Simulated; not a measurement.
# States layer by layer in 1T-FeI₂ monolayer

The density of states of 1T-FeI₂ monolayer, projected onto the atoms of each layer (PBE-D3(BJ), 18 × 18 k-points in the plane). Symbols along the top name the layers, the dashed line is the Fermi level. The brightest or darkest 1 % of values share one colour.

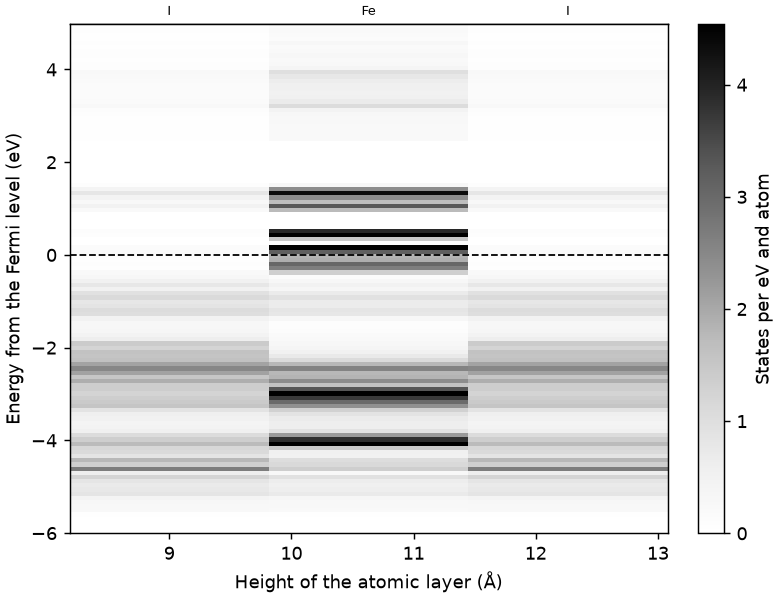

Within 1 eV of the Fermi level the Fe layer at 10.6 Å has the most states, 1.62 per eV and atom, and the I layers at 9.0 and 12.3 Å the fewest, 0.25. Spin–orbit coupling is left out. The sheet is a model: the run doesn't tell whether it can be made.

Values given without a source come from calculations.

Run time: 52 s on 4 threads of Intel Xeon Platinum 8175M at 2.50GHz (Skylake/Cascade Lake), shared host (SCF, bands and DOS, PBE-D3(BJ), spin-polarised, FeI2, 3 atoms, k-mesh 18×18×1, cutoff 420 eV).
